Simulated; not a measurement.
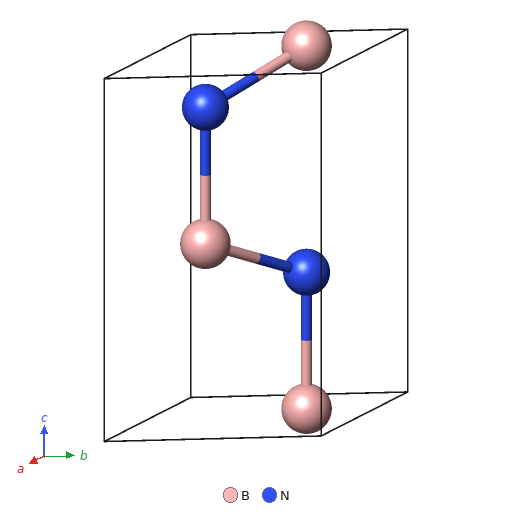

System: BN, space group P6_3mc (No. 186) (cell built by us, not taken from a database). The picture shows the cell.

Structure:
```xyz
4
Lattice="2.5439 0.0000 0.0000 -1.2720 2.2031 0.0000 0.0000 0.0000 4.3340" Properties=species:S:1:pos:R:3 pbc="T T T"
B     0.0000    1.4688   -0.0021
B     1.2720    0.7344    2.1649
N     0.0000    1.4688    1.6274
N     1.2720    0.7344    3.7944
```

Method: Born effective charges by linear response at the zone centre, in units of the proton charge, Cartesian axes of the given cell; DFT, r2SCAN, plane waves, PAW. Level: r2SCAN, no spin polarisation.

periodic directions 3; potentials PAW; wave cutoff 500 eV; k mesh 9×9×6.

What does the calculation give for the mean Born effective charge of each atom? The cases: B 1; B 2; N 1; N 2.

All are equal in size, 1.97 e, and the charges add up to 0.00 e. B 1, B 2, N 1 and N 2 are equally anisotropic; for B 1: its diagonal components run from 1.92 to 2.08 e.

```tsv
atom	mean Born effective charge (e)	Born charge xx (e)	Born charge zz (e)
B 1	1.97	1.922	2.079
B 2	1.97	1.922	2.079
N 1	-1.97	-1.922	-2.079
N 2	-1.97	-1.922	-2.079
```

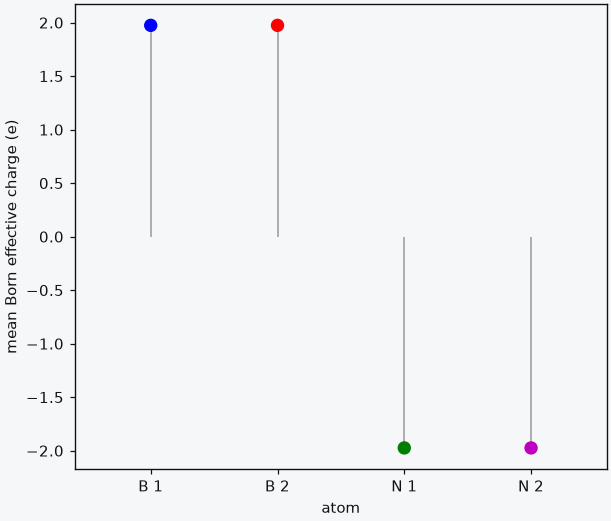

Time and hardware: the run behind this (4 atoms in its input) took 29 s of wall time on 2 threads of AMD EPYC 7R13 (Zen 3), with a peak memory of 0.85 GiB. The command was `dft run input.yaml --threads 2 --pin off --max-ram 20275MiB --backend cpu --events-out ev --progress --plain --runs-dir out`. The host was shared with other jobs. The program was a development build.
